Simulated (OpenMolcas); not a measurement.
**Run report: C$_{2}$H$_{5}$NO, energy and gradient calculation (part 1 of 2)**

C$_{2}$H$_{5}$NO, SMILES CC(N)=O, computed with B3LYP/aug-cc-pVDZ, RKS (OpenMolcas 26.06).

The geometry comes from this level: GFN2-xTB.

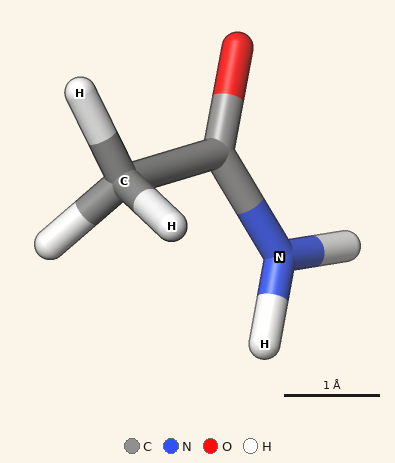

Figure 1. The structure as given in the input (stick view, seen at a tilt). Bond lengths as drawn: C–C 1.51 Å, C–H 1.09 Å, C–N 1.36 Å, C–O 1.21 Å and H–N 1.00 to 1.01 Å.

**The input**
```
* C2H5NO Kohn-Sham DFT
&GATEWAY
BasLib=$CurrDir
Coord=struct.xyz
Basis=aug-cc-pVDZ
Group=NoSym
&SEWARD
&SCF
KSDFT=B3LYP
Thresholds=0.0001 0.1 0.1 1
PrOrbitals=1 1
&ALASKA
```

**File struct.xyz**
```
9

C     -0.492110     0.824950    -0.540500
C      0.558030    -0.215130    -0.214340
N      0.267110    -0.957720     0.882910
O      1.566940    -0.388060    -0.856410
H     -1.438350     0.336290    -0.763240
H     -0.632560     1.492670     0.306600
H     -0.173100     1.399470    -1.404700
H     -0.569450    -0.819360     1.419730
H      0.913510    -1.673120     1.169950
```

Run as:
```bash
export MOLCAS_MEM=1860
pymolcas job.input > job.log
```

**The program's output**
```
--- Start Module: gateway ---

                                              &GATEWAY

                       available to each process: 1.9 GB of memory, 1 thread

 Basis Set     1 Label: C.AUG-CC-PVDZ
 Basis set is read from library:.
 basistype.tbl is not found

 Basis Set     2 Label: N.AUG-CC-PVDZ
 Basis set is read from library:.
 basistype.tbl is not found

 Basis Set     3 Label: O.AUG-CC-PVDZ
 Basis set is read from library:.
 basistype.tbl is not found

 Basis Set     4 Label: H.AUG-CC-PVDZ
 Basis set is read from library:.
 basistype.tbl is not found

++    Symmetry information:
      ---------------------

                    Character Table for C1

                             E
                    a        1  x, y, xy, Rz, z, xz, Ry, yz, Rx, I
--

++    Basis set information:
      ----------------------

      Basis set label: C.AUG-CC-PVDZ.........

      Electronic valence basis set:
      ------------------
      Associated Effective Charge   6.000000 au
      Associated Actual Charge      6.000000 au
      Nuclear Model: Point charge

      Shell  nPrim  nBasis  Cartesian Spherical Contaminant
         s      10       4        X
         p       5       3        X
         d       2       2                 X

      Basis set label: N.AUG-CC-PVDZ.........

      Electronic valence basis set:
      ------------------
      Associated Effective Charge   7.000000 au
      Associated Actual Charge      7.000000 au
      Nuclear Model: Point charge

      Shell  nPrim  nBasis  Cartesian Spherical Contaminant
         s      10       4        X
         p       5       3        X
         d       2       2                 X

      Basis set label: O.AUG-CC-PVDZ.........

      Electronic valence basis set:
      ------------------
      Associated Effective Charge   8.000000 au
      Associated Actual Charge      8.000000 au
      Nuclear Model: Point charge

      Shell  nPrim  nBasis  Cartesian Spherical Contaminant
         s      10       4        X
         p       5       3        X
         d       2       2                 X

      Basis set label: H.AUG-CC-PVDZ.........

      Electronic valence basis set:
      ------------------
      Associated Effective Charge   1.000000 au
      Associated Actual Charge      1.000000 au
      Nuclear Model: Point charge

      Shell  nPrim  nBasis  Cartesian Spherical Contaminant
         s       5       3        X
         p       2       2        X
--

++    Molecular structure info:
      -------------------------

                    ************************************************
                    **** Cartesian Coordinates / bohr, angstrom ****
                    ************************************************

     Center  Label                x              y              z                     x              y              z
        1      C1              -0.929953       1.558930      -1.021397             -0.492110       0.824950      -0.540500
        2      C2               1.054524      -0.406537      -0.405044              0.558030      -0.215130      -0.214340
        3      N3               0.504765      -1.809829       1.668458              0.267110      -0.957720       0.882910
        4      O4               2.961087      -0.733327      -1.618380              1.566940      -0.388060      -0.856410
        5      H5              -2.718088       0.635496      -1.442315             -1.438350       0.336290      -0.763240
        6      H6              -1.195365       2.820737       0.579390             -0.632560       1.492670       0.306600
        7      H7              -0.327112       2.644615      -2.654498             -0.173100       1.399470      -1.404700
        8      H8              -1.076105      -1.548366       2.682901             -0.569450      -0.819360       1.419730
        9      H9               1.726284      -3.161739       2.210885              0.913510      -1.673120       1.169950

                    ***************************************
                    *    InterNuclear Distances / bohr    *
                    ***************************************

               1 C1            2 C2            3 N3            4 O4            5 H5            6 H6
    1 C1       0.000000
    2 C2       2.860262        0.000000
    3 N3       4.543376        2.563371        0.000000
    4 O4       4.555329        2.283410        4.242132        0.000000
    5 H5       2.056046        4.048995        5.103263        5.844459        0.000000
    6 H6       2.055510        4.055417        5.051599        5.893867        3.343838        0.000000
    7 H7       2.051621        4.034661        6.262750        4.826623        3.350032        3.353046
    8 H8       4.837196        3.921575        1.896472        5.955185        4.948006        4.850572
    9 H9       6.307769        3.858171        1.901051        4.699489        6.893279        6.854767

               7 H7            8 H8            9 H9
    7 H7       0.000000
    8 H8       6.828610        0.000000
    9 H9       7.848702        3.267897        0.000000

                    *******************************************
                    *    InterNuclear Distances / angstrom    *
                    *******************************************

               1 C1            2 C2            3 N3            4 O4            5 H5            6 H6
    1 C1       0.000000
    2 C2       1.513585        0.000000
    3 N3       2.404251        1.356478        0.000000
    4 O4       2.410577        1.208329        2.244840        0.000000
    5 H5       1.088013        2.142636        2.700531        3.092755        0.000000
    6 H6       1.087729        2.146034        2.673191        3.118900        1.769483        0.000000
    7 H7       1.085671        2.135051        3.314105        2.554139        1.772761        1.774355
    8 H8       2.559734        2.075208        1.003570        3.151348        2.618372        2.566812
    9 H9       3.337928        2.041656        1.005993        2.486862        3.647766        3.627386

               7 H7            8 H8            9 H9
    7 H7       0.000000
    8 H8       3.613545        0.000000
    9 H9       4.153354        1.729297        0.000000

                    **************************************
                    *    Valence Bond Angles / degree    *
                    **************************************
                          Atom centers                 Phi
                      2 C2       1 C1       5 H5       109.81
                      2 C2       1 C1       6 H6       110.10
                      2 C2       1 C1       7 H7       109.35
                      5 H5       1 C1       6 H6       108.83
                      5 H5       1 C1       7 H7       109.28
                      6 H6       1 C1       7 H7       109.45
                      1 C1       2 C2       3 N3       113.68
                      1 C1       2 C2       4 O4       124.27
                      3 N3       2 C2       4 O4       122.04
                      2 C2       3 N3       8 H8       122.41
                      2 C2       3 N3       9 H9       118.84
                      8 H8       3 N3       9 H9       118.75

           ***************************************************************
           *              Valence Dihedral Angles / degree               *
           ***************************************************************
                    Atom centers                       Phi1     Phi2     Theta
           3 N3       2 C2       1 C1       5 H5        113.68   109.81   -62.12
           3 N3       2 C2       1 C1       6 H6        113.68   110.10    57.70
           3 N3       2 C2       1 C1       7 H7        113.68   109.35   177.98
           4 O4       2 C2       1 C1       5 H5        124.27   109.81   117.77
           4 O4       2 C2       1 C1       6 H6        124.27   110.10  -122.41
           4 O4       2 C2       1 C1       7 H7        124.27   109.35    -2.13
           1 C1       2 C2       3 N3       8 H8        113.68   122.41    -0.05
           1 C1       2 C2       3 N3       9 H9        113.68   118.84   179.99
           4 O4       2 C2       3 N3       8 H8        122.04   122.41  -179.95
           4 O4       2 C2       3 N3       9 H9        122.04   118.84     0.09
--

            Nuclear Potential Energy            122.31380587 au

--- Stop Module: gateway /rc=_RC_ALL_IS_WELL_ ---

--- Start Module: seward ---

                                              &SEWARD

                       available to each process: 1.9 GB of memory, 1 thread

               SEWARD will generate:
                  Multipole Moment integrals up to order  2
                  Kinetic Energy integrals
                  Nuclear Attraction integrals (point charge)
                  One-Electron Hamiltonian integrals
                  Velocity integrals
                  Orbital angular momentum around (  0.8860  -0.3700  -0.3092 )
                  Velocity quadrupole around (  0.8860  -0.3700  -0.3092 )
                  Two-Electron Repulsion integrals

                   Integrals are discarded if absolute value <: 1.00E-14
                   Integral cutoff threshold is set to       <: 1.00E-16

            Nuclear Potential Energy            122.31380587 au

      Basis set specifications :
      Symmetry species         a
      Basis functions          137

--- Stop Module: seward /rc=_RC_ALL_IS_WELL_ ---
--- Module seward spent 9 seconds ---

--- Start Module: scf ---

                                                &SCF

                       available to each process: 1.9 GB of memory, 1 thread

 ###############################################################################
 ###     Minimized-density-differences option turned off!                    ###
 ###############################################################################
++    Input section:
      --------------

      Header of the integral files:

      Cartesian coordinates in angstrom:
      -----------------------------------------------------
      No.  Label        X            Y            Z
      -----------------------------------------------------
       1   C1        -0.49211000   0.82495000  -0.54050000
       2   C2         0.55803000  -0.21513000  -0.21434000
       3   N3         0.26711000  -0.95772000   0.88291000
       4   O4         1.56694000  -0.38806000  -0.85641000
       5   H5        -1.43835000   0.33629000  -0.76324000
       6   H6        -0.63256000   1.49267000   0.30660000
       7   H7        -0.17310000   1.39947000  -1.40470000
       8   H8        -0.56945000  -0.81936000   1.41973000
       9   H9         0.91351000  -1.67312000   1.16995000
      -----------------------------------------------------
      Nuclear repulsion energy =  122.31380587
--

++    Orbital specifications:
      -----------------------

      Symmetry species               1
                                     a
      Frozen orbitals                0
      Occupied orbitals             16
      Secondary orbitals           121
      Deleted orbitals               0
      Total number of orbitals     137
      Number of basis functions    137
--

      Molecular charge                           0.000

      Numerical integration parameters
      --------------------------------
      Radial quadrature type:                         MHL
      Size of radial grid:                            75
      Lebedev angular grid:                           29
      Angular grid pruned with the crowding factor:  3.00E+00
                                 and fading factor:  6.00E+00
      Screening threshold for integral computation:   1.00E-11
      Radial quadrature accuracy:                     1.00E-25
      Maximum batch size:                             128
      AO values are stored on disk
      The same grid will be used for all iterations.
```

Time and hardware: the OpenMolcas run behind this (9 atoms in its input) took 38 s of wall time on one thread of Arm Neoverse V1. The host was shared, so the time is rough.
